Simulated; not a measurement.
Run report: CHO2, single-point calculation

System: CHO2, multiplicity 2.
Method: CCSD(T)/STO-3G, UHF.

A bond length was changed on purpose from its optimised value.

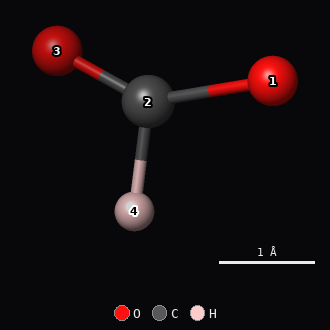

*The structure (ball-and-stick view, seen at a tilt; atoms are numbered from 1 in the order of the input).*

Bond lengths as drawn: C–H 1.17 Å and C–O 1.21 to 1.52 Å.

**The input**
```yaml
crystal:
  periodic: [false, false, false]
  atoms:
    - symbol: O
      position_ang: [-1.422742, 0.074674, 0.584622]
    - symbol: C
      position_ang: [-0.004500, -0.097700, 0.071000]
    - symbol: O
      position_ang: [1.014500, -0.755200, 0.138000]
    - symbol: H
      position_ang: [0.184800, 0.752600, -0.711300]
basis:
  gaussian:
    orbitals: STO-3G
magnetization:
  spin_polarized: true
  initial_magnetization: 1
correlation:
  method: ccsd_t
  frozen_orbitals: {C: 1, H: 0, O: 1}
accuracy: high
scf:
  omitted_lower_state_checks: [cluster_reference, increment]
```

Launched with:
```bash
dft run in.yaml --threads 1 --pin off --max-ram 2610MiB --events-out events.jsonl --progress --plain --runs-dir runs
```

**The program's output**
```
Functional definition: HF
  name "HF"
  exchange = exact_x
  correlation = 0
these checks for a lower state are left out or cut short: cluster_reference, increment
272 factors; integrals over basis functions are off by at most 2.3e-8 eV
mean field evaluation 1: about -5041.2676 eV, gradient 2.9e1 eV
mean field evaluation 2: about -5041.3459 eV, gradient 2.9e1 eV
mean field evaluation 4: about -5047.5108 eV, gradient 6.7e0 eV
mean field evaluation 8: about -5049.6975 eV, gradient 2.1e0 eV
mean field evaluation 16: about -5049.7173 eV, gradient 2.4e0 eV
mean field evaluation 32: about -5049.9445 eV, gradient 2.3e-2 eV
mean field evaluation 64: about -5049.9437 eV, gradient 1.2e-1 eV
mean field evaluation 96: about -5049.4672 eV, gradient 2.2e0 eV
mean field evaluation 128: about -5049.8110 eV, gradient 3.7e-7 eV
mean field -5049.94455310 eV, -185.5820393509 hartree, gradient 1.4e-8 eV, S^2 1.108036; 10 other end points of the search recorded, 0 dependent functions left out
3 core orbitals not correlated: weight in the atoms' cores, before any rotation towards them, 1.000 or more for the frozen orbitals, at most 0.000 for the correlated occupied ones
reference -5049.94455310 eV, -185.5820393509 hartree; 9, 8 occupied and 4, 5 virtual orbitals, 272 factors
second order -2.79139652 eV of doubles, -0.00000000 eV of singles
cycle   1  -3.30854284 eV  change   -5.2e-1 eV  update   9.8e-2
cycle   2  -3.82005970 eV  change   -5.1e-1 eV  update   6.2e-2
cycle   3  -4.16161202 eV  change   -3.4e-1 eV  update   4.1e-2
cycle   4  -4.26431663 eV  change   -1.0e-1 eV  update   2.0e-2
cycle   5  -4.28686668 eV  change   -2.3e-2 eV  update   6.4e-3
cycle   6  -4.29683159 eV  change   -1.0e-2 eV  update   2.8e-3
cycle   7  -4.29613051 eV  change    7.0e-4 eV  update   9.1e-4
cycle   8  -4.29754533 eV  change   -1.4e-3 eV  update   3.1e-4
cycle   9  -4.29797057 eV  change   -4.3e-4 eV  update   1.6e-4
cycle  10  -4.29786232 eV  change    1.1e-4 eV  update   9.2e-5
cycle  11  -4.29788910 eV  change   -2.7e-5 eV  update   6.1e-5
cycle  12  -4.29789944 eV  change   -1.0e-5 eV  update   3.4e-5
cycle  13  -4.29792617 eV  change   -2.7e-5 eV  update   1.6e-5
cycle  14  -4.29790853 eV  change    1.8e-5 eV  update   7.2e-6
cycle  15  -4.29789988 eV  change    8.7e-6 eV  update   3.0e-6
cycle  16  -4.29790101 eV  change   -1.1e-6 eV  update   1.6e-6
cycle  17  -4.29790353 eV  change   -2.5e-6 eV  update   1.3e-6
cycle  18  -4.29790409 eV  change   -5.6e-7 eV  update   1.2e-6
cycle  19  -4.29790408 eV  change    1.0e-8 eV  update   1.2e-6
cycle  20  -4.29790408 eV  change    2.4e-9 eV  update   1.3e-6
cycle  21  -4.29790491 eV  change   -8.3e-7 eV  update   1.2e-6
cycle  22  -4.29790587 eV  change   -9.6e-7 eV  update   1.1e-6
cycle  23  -4.29790506 eV  change    8.1e-7 eV  update   7.4e-7
cycle  24  -4.29790429 eV  change    7.7e-7 eV  update   4.2e-7
cycle  25  -4.29790374 eV  change    5.5e-7 eV  update   2.8e-7
cycle  26  -4.29790357 eV  change    1.7e-7 eV  update   1.9e-7
cycle  27  -4.29790352 eV  change    5.7e-8 eV  update   1.0e-7
cycle  28  -4.29790364 eV  change   -1.2e-7 eV  update   5.5e-8
cycle  29  -4.29790372 eV  change   -8.1e-8 eV  update   3.3e-8
cycle  30  -4.29790379 eV  change   -6.5e-8 eV  update   1.7e-8
cycle  31  -4.29790381 eV  change   -2.1e-8 eV  update   1.1e-8
cycle  32  -4.29790382 eV  change   -8.4e-9 eV  update   8.8e-9
cycle  33  -4.29790381 eV  change    5.1e-9 eV  update   6.9e-9
cycle  34  -4.29790380 eV  change    9.6e-9 eV  update   5.6e-9
cycle  35  -4.29790380 eV  change    5.4e-9 eV  update   5.1e-9
cycle  36  -4.29790380 eV  change   4.5e-10 eV  update   4.9e-9
cycle  37  -4.29790380 eV  change   -1.1e-9 eV  update   4.8e-9
cycle  38  -4.29790380 eV  change   -2.0e-9 eV  update   4.7e-9
cycle  39  -4.29790380 eV  change   -2.9e-9 eV  update   4.6e-9
cycle  40  -4.29790381 eV  change   -3.7e-9 eV  update   4.3e-9
cycle  41  -4.29790381 eV  change   -3.7e-9 eV  update   3.8e-9
cycle  42  -4.29790381 eV  change    2.9e-9 eV  update   2.8e-9
cycle  43  -4.29790380 eV  change    5.1e-9 eV  update   1.9e-9
cycle  44  -4.29790380 eV  change    4.2e-9 eV  update   1.3e-9
cycle  45  -4.29790380 eV  change    1.0e-9 eV  update  8.2e-10
perturbative correction -0.09803467 eV, -0.0036027075 hartree
Total energy: -5054.34049156 eV, -185.7435871097 hartree
Checks for a lower state left out: cluster_reference, increment
```

**Summary**

```json
{"quantity": "outcome", "value": "converged"}
{"quantity": "total energy", "value": "−185.743587 hartree"}
{"quantity": "SCF energy", "value": "−185.582039 hartree"}
{"quantity": "MP2 energy", "value": "−185.684621 hartree"}
{"quantity": "CCSD energy", "value": "−185.739984 hartree"}
{"quantity": "correlation energy", "value": "−0.161548 hartree"}
{"quantity": "(T) correction", "value": "−0.003603 hartree"}
{"quantity": "basis functions", "value": "16"}
{"quantity": "T1 diagnostic", "value": "0.051"}
{"quantity": "⟨S²⟩", "value": "1.108"}
{"quantity": "SCF solution under orbital rotations", "value": "stable"}
{"quantity": "hardware", "value": "1 thread of Intel Xeon @ 2.50GHz (Skylake/Cascade Lake), 16 GiB of memory available, shared host"}
{"quantity": "wall time", "value": "0.68 s"}
{"quantity": "peak memory", "value": "0.084 GiB"}
```

⟨S²⟩ is 1.11 against 0.75 for a pure state: the solution is spin-contaminated.
